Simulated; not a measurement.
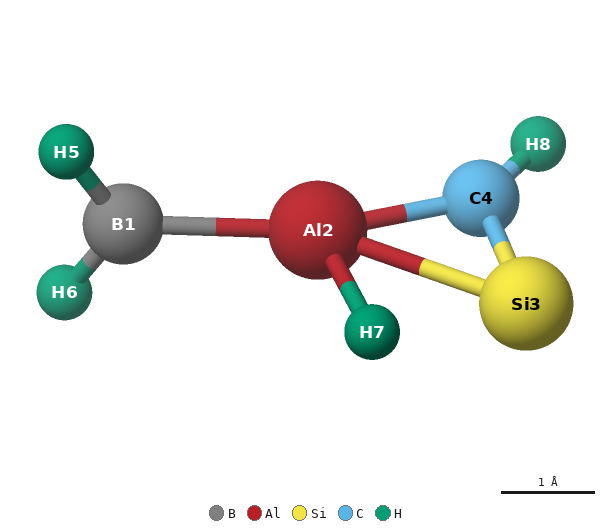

The geometry was computed by an optimisation with PBE0-D4/def2-TZVP. No frequency run is at hand to confirm it as a minimum.

Estimate the angles Al2–B1–H5, H5–B1–H6, B1–Al2–Si3, B1–Al2–C4, B1–Al2–H7, Si3–Al2–C4, Si3–Al2–H7, C4–Al2–H7, Al2–Si3–C4, Al2–C4–Si3, Al2–C4–H8, Si3–C4–H8.

| angle | degrees |
| --- | --- |
| Al2–B1–H5 | 121.5 |
| H5–B1–H6 | 116.9 |
| B1–Al2–Si3 | 154.8 |
| B1–Al2–C4 | 161.0 |
| B1–Al2–H7 | 111.8 |
| Si3–Al2–C4 | 44.2 |
| Si3–Al2–H7 | 43.0 |
| C4–Al2–H7 | 87.2 |
| Al2–Si3–C4 | 46.6 |
| Al2–C4–Si3 | 89.2 |
| Al2–C4–H8 | 141.8 |
| Si3–C4–H8 | 128.9 |

Timing: the PBE0-D4/def2-TZVP run behind this (8 atoms in its input) needed 35 s of wall time on 2 threads of Arm Neoverse V1. The host was shared, and the program was a development build.
